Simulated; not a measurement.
# TaVN$_{2}$: single-point calculation

System: TaVN$_{2}$ (8 atoms in the cell).
Method: DFT PBE, scalar-relativistic, plane waves, PAW, no spin polarisation.

The structure was made by a generator, so it may or may not be a known phase.

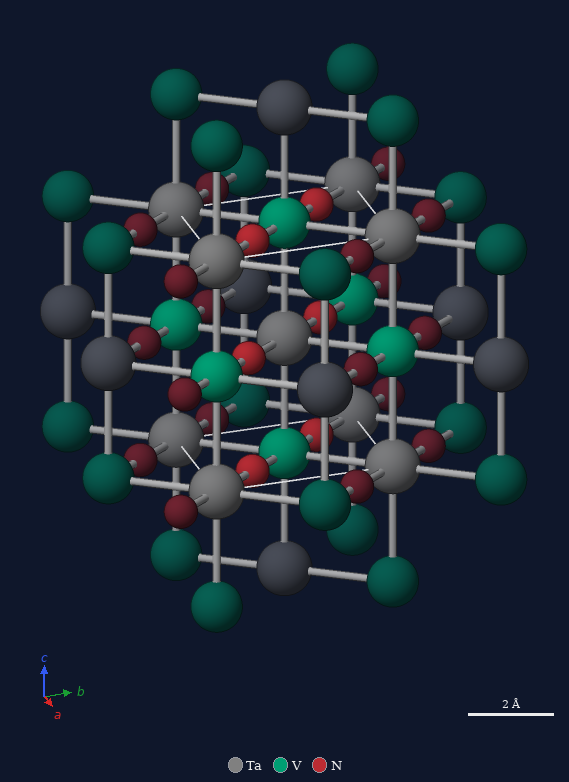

Figure 1. The structure as given in the input (ball-and-stick view of the cell of the calculation, seen slightly off an axis; neighbours outside the cell are drawn fainter). An atom can appear more than once, as a periodic image.

## Key numbers

| quantity | value |
| --- | --- |
| outcome | converged |
| space group (tolerance 0.01 Å) | I4/mmm (139) |
| electrons treated | 72 |
| free energy | −27219.2284 eV |
| Fermi energy | 10.038 eV |
| gap on the k-point mesh | none (metallic) |
| pressure | 0.12 GPa |
| largest force (length of the vector) | 0.040 eV/Å |
| hardware | 1 thread of Arm Neoverse V2, 24 GiB of memory available, shared host |
| wall time | 9 s |
| peak memory | 0.45 GiB |

The run has no spin polarisation, so a magnetic state may lie lower. Spin–orbit coupling is left out, which matters for Ta.

## The input
```yaml
crystal:
  lattice:
    - [1.9894174612, -1.9894174612, -3.7957982575]
    - [1.9894174612, -1.9894174612, 3.7957982575]
    - [-3.9788349224, -3.9788349224, 0.0]
  atoms:
    - { symbol: Ta, position: [0.5, 0.5, 0.5] }
    - { symbol: Ta, position: [1.0, 0.0, 0.0] }
    - { symbol: V, position: [1.0, 1.0, 0.5] }
    - { symbol: V, position: [0.5, 0.5, 0.0] }
    - { symbol: "N", position: [0.264057115, 0.735942885, 0.0] }
    - { symbol: "N", position: [0.764057115, 0.235942885, 0.5] }
    - { symbol: "N", position: [0.735942885, 0.264057115, 0.0] }
    - { symbol: "N", position: [0.235942885, 0.764057115, 0.5] }
basis:
  ecutwfc: 420
kpoints:
  mp_grid: { grid: [6, 6, 4] }
hamiltonian:
  xc: pbe
scf:
  occupations: { method: gaussian, width: 0.2 }
  lower_state_search: "off"
output:
  forces: true
  stress: true
  eigenvalues: true
```

Launch command:
```bash
dft run input.yaml --threads 1 --pin off --max-ram 2560MiB --backend cpu --events-out ev --progress --plain --runs-dir out
```

## What the program printed
```
Engine: dft, aarch64-unknown-linux-gnu
Pseudopotentials: kind: paw
Pseudopotential: Ta, paw, valence charge 13, recommended cutoff 420 eV (normal), Ta.paw
Pseudopotential: V, paw, valence charge 13, recommended cutoff 420 eV (normal), V.paw
Pseudopotential: N, paw, valence charge 5, recommended cutoff 420 eV (normal), N.paw
Functional definition: PBE
  parameter kappa = 0.804
  parameter beta = 0.06672455060314922
  exchange = pbe_x(kappa = kappa, mu = beta*pi^2/3)
  correlation = pbe_c(beta = beta)
Crystal: 8 atoms, lattice volume = 120.184 Å³
Basis set: ecut = 420 eV, 2371 PW (Γ), exchange–correlation on 64×64×80 points (8 copies of the dense FFT grid, shifted against one another)
Bands: 44, of which v1, the nominal top of the filled ones, is band 36 counted from 1 (35 counted from 0)
Symmetry: 16 space group operations
Space group: I4/mmm (ITA 139), of the structure as read, at distance tolerance 4.9e-5 Å
k-points: 39 of 144
Non-local potential: Ta, projectors of the file, l = 0: 3, l = 1: 2, l = 2: 2, l = 3: 1
Non-local potential: V, projectors of the file, l = 0: 3, l = 1: 2, l = 2: 3, l = 3: 1
Non-local potential: N, projectors of the file, l = 0: 2, l = 1: 2, l = 2: 1
PAW form: soft (Blöchl's): semilocal exchange-correlation on the pseudo side does not see the compensation charge
PAW one-centre angular grid: Ta, 590 points (default); XC on 64 Gauss nodes
PAW one-centre angular grid: V, 590 points (default); XC on 64 Gauss nodes
PAW one-centre angular grid: N, 110 points (default); XC on 64 Gauss nodes
Initial density: superposition of atomic densities (neutral atoms: chi_scale 0, normalization atom), corrected by the library's trained network
Initial wavefunctions: pseudopotential atomic-orbital guess
Functional: x = pbe(κ = 0.804, μ = 0.2195149727645171), c = pbe(β = 0.06672455060314922)
SCF iter   1: F=—  HF=-27219.251945 eV  |F-HF|=—  |Δ(HF+E_count)|=         —  Δρ=1.29e-2  dr2=1.65e-1  ethr=1.77e-3  ⟨swp⟩=5.3  Hψ=6624  notcnv=0
preconditioner: auto → Kerker (q_TF=auto, 2.505 Å⁻¹)  [metal: Δε(μ)=0.045 eV  Ē_g=5.782 eV  σ=0.200 eV  W_gap=0.13  n_scr=28 (ndim 8)  ℏωp=21.4 eV  f_vac=0.001  D(μ)=5.39/eV (n_scr^D=48)]
SCF iter   2: F=—  HF=-27219.233483 eV  |F-HF|=—  |Δ(HF+E_count)|=   1.85e-2  Δρ=6.77e-3  dr2=4.23e-2  ethr=2.29e-4  ⟨swp⟩=1.0  Hψ=2028  notcnv=0  defer=1
SCF iter   3: F=—  HF=-27219.228187 eV  |F-HF|=—  |Δ(HF+E_count)|=   5.30e-3  Δρ=7.88e-4  dr2=4.83e-4  ethr=5.88e-5  ⟨swp⟩=2.1  Hψ=2223  notcnv=0  defer=1
SCF iter   4: F=—  HF=-27219.228320 eV  |F-HF|=—  |Δ(HF+E_count)|=   1.32e-4  Δρ=2.87e-4  dr2=9.71e-5  ethr=6.71e-7  ⟨swp⟩=2.1  Hψ=2316  notcnv=0  defer=1
SCF iter   5: F=—  HF=-27219.228411 eV  |F-HF|=—  |Δ(HF+E_count)|=   9.09e-5  Δρ=8.46e-5  dr2=1.07e-5  ethr=1.35e-7  ⟨swp⟩=2.1  Hψ=1990  notcnv=0
SCF iter   6: F=—  HF=-27219.228411 eV  |F-HF|=—  |Δ(HF+E_count)|=   1.94e-7  Δρ=2.53e-5  dr2=8.52e-7  ethr=1.49e-8  ⟨swp⟩=1.7  Hψ=1786  notcnv=0
SCF iter   7: F=-27219.228411 eV  HF=-27219.228411 eV  |F-HF|=2.22e-8  |Δ(HF+E_count)|=   3.34e-7  Δρ=6.05e-6  dr2=6.21e-8  ethr=1.39e-10  ⟨swp⟩=8.4  Hψ=6783  notcnv=0
SCF 1 converged in 7 iterations: F = -27219.228411 eV  dr2 = 6.21e-8
  greatest PAW one-centre occupation: 1.000 electrons in one spin orbital (limit 2), on the V atom at site 3 (counted from 0), in its partial waves of l = 0
```

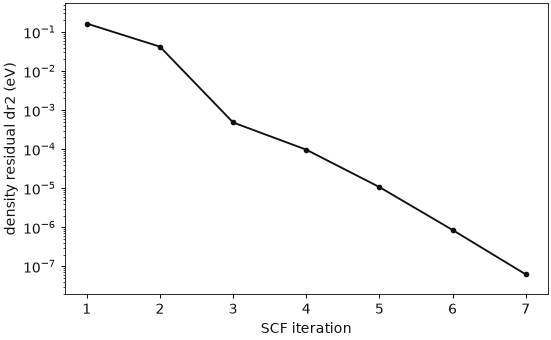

Figure 2. Convergence of the self-consistent field: density residual dr2 against the SCF iteration. The residual falls at every step.

```
SCF converged after 7 iterations
Free energy (F): -27219.228411 eV
Harris-Foulkes:  -27219.228411 eV  (|F-HF|=2.22e-8)
Internal energy: -27219.119067 eV  (E = F + TS)
E sigma→0 (E₀):  -27219.173739 eV
Entropy (-TS):   -0.109344 eV (-13.668 meV/atom)
Fermi energy:    10.037573 eV
--- Per-component energies (eV) ---
  E_band       = -847.766677
  E_kinetic    = 1899.394936
  E_local      = -5056.503811  (includes V_loc(G=0)·N_el)
  E_nonlocal   = 121.767140
  E_hartree    = 1953.367970
  E_xc         = -926.097650
  E_vxc        = -1027.917986  (∫ρ·V_xc dr)
  E_paw        = -19523.058275  (= ΣΔE_a)
  E_vpaw       = -691.237884  (= ΣTr[D̂ρ^β])
  E_aug_tail   = 0.001204  (compensation charges beyond the density's cutoff)
  E_ewald      = -5687.990580
  E_smearing   = -0.109344  (= −TS)
  E_closure    = 0.000000  (closes the sum)
  Σ components = -27219.228411   (vs F -27219.228411, Δ=0.00e0)
--- Forces (eV/Å), atoms counted from 1 ---
  atom   1  Ta     0.00000000    -0.00000000     0.00000000
  atom   2  Ta     0.00000000    -0.00000000     0.00000000
  atom   3  V      0.00000000    -0.00000000    -0.00000000
  atom   4  V      0.00000000    -0.00000000     0.00000000
  atom   5  N     -0.00000000    -0.00000000     0.03953596
  atom   6  N      0.00000000     0.00000000     0.03953596
  atom   7  N      0.00000000    -0.00000000    -0.03953596
  atom   8  N      0.00000000    -0.00000000    -0.03953596
  max |Σ_I F_I| component: 1.39e-17 eV/Å
--- Stress (GPa, compression-positive) ---
       -0.095363       0.170854      -0.000000
        0.170854      -0.095363       0.000000
        0.000000       0.000000       0.537865
  P = ⅓ Tr σ = 0.1157 GPa (1.157 kbar)
--- Band table (eV; the first three rows and the last of 39) ---
  k-point 0: bands = ["-57.9678", "-57.9666", "-53.8085", "-53.8084", "-27.7268", "-27.7265", "-27.7207", "-27.7172", "-27.7066", "-27.7043", "-24.4712", "-24.4675", "-24.4623", "-24.4604", "-24.4589", "-24.4565", "-4.3073", "-3.4456", "-1.8811", "-1.1522", "5.0029", "5.1408", "5.3521", "6.1237", "6.1242", "6.3069", "6.4646", "8.0656", "8.5326", "8.5669", "8.7090", "8.7294", "9.0275", "9.4594", "10.0379", "10.5598", "10.5613", "10.7722", "11.2056", "12.3233", "12.3247", "12.4068", "12.4621", "12.6412"]
  k-point 1: bands = ["-57.9675", "-57.9667", "-53.8086", "-53.8085", "-27.7267", "-27.7265", "-27.7152", "-27.7109", "-27.7061", "-27.7009", "-24.4811", "-24.4724", "-24.4661", "-24.4621", "-24.4608", "-24.4583", "-4.1933", "-3.5863", "-1.7907", "-1.2793", "5.0536", "5.2672", "5.3026", "5.9589", "6.5357", "6.5556", "6.7145", "8.3565", "8.4420", "8.6354", "8.6544", "8.7731", "9.2044", "9.2623", "10.3078", "10.3613", "10.3645", "10.6084", "10.9216", "11.9787", "11.9825", "12.3420", "12.4405", "12.6190"]
  k-point 2: bands = ["-57.9671", "-57.9671", "-53.8086", "-53.8086", "-27.7265", "-27.7265", "-27.7106", "-27.7106", "-27.6981", "-27.6981", "-24.4885", "-24.4885", "-24.4624", "-24.4624", "-24.4616", "-24.4616", "-3.9031", "-3.9031", "-1.5529", "-1.5529", "5.1787", "5.1787", "5.5939", "5.5939", "6.9369", "6.9369", "7.5654", "7.5654", "8.4601", "8.4601", "8.9124", "8.9124", "9.1787", "9.1787", "10.7035", "10.7035", "10.7346", "10.7346", "11.0978", "11.0978", "11.1590", "11.1590", "12.3892", "12.3892"]
  k-point 38: bands = ["-57.9670", "-57.9670", "-53.8086", "-53.8086", "-27.7287", "-27.7287", "-27.7116", "-27.7116", "-27.6980", "-27.6980", "-24.4883", "-24.4883", "-24.4661", "-24.4661", "-24.4635", "-24.4635", "-3.1105", "-3.1105", "-2.3669", "-2.3669", "4.7063", "4.7063", "6.8170", "6.8170", "6.8672", "6.8672", "7.6650", "7.6650", "8.7106", "8.7106", "8.9455", "8.9455", "9.5595", "9.5595", "9.5896", "9.5896", "9.8566", "9.8566", "10.2593", "10.2593", "11.5498", "11.5498", "11.5734", "11.5734"]
```

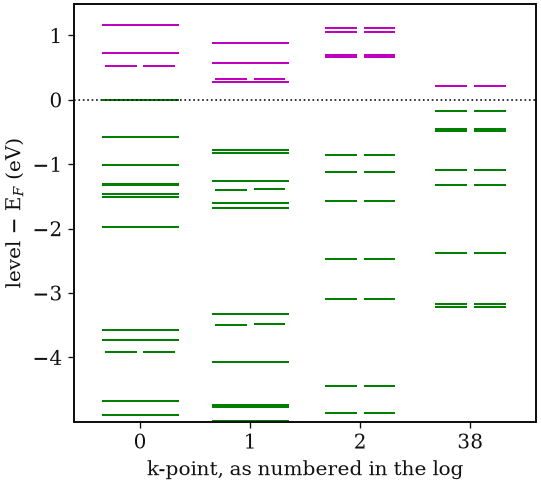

Figure 3. Kohn–Sham levels near the Fermi level (dotted) at the few k-points that the log prints; levels within 0.02 eV of each other stand side by side. The system is metallic on the full mesh.
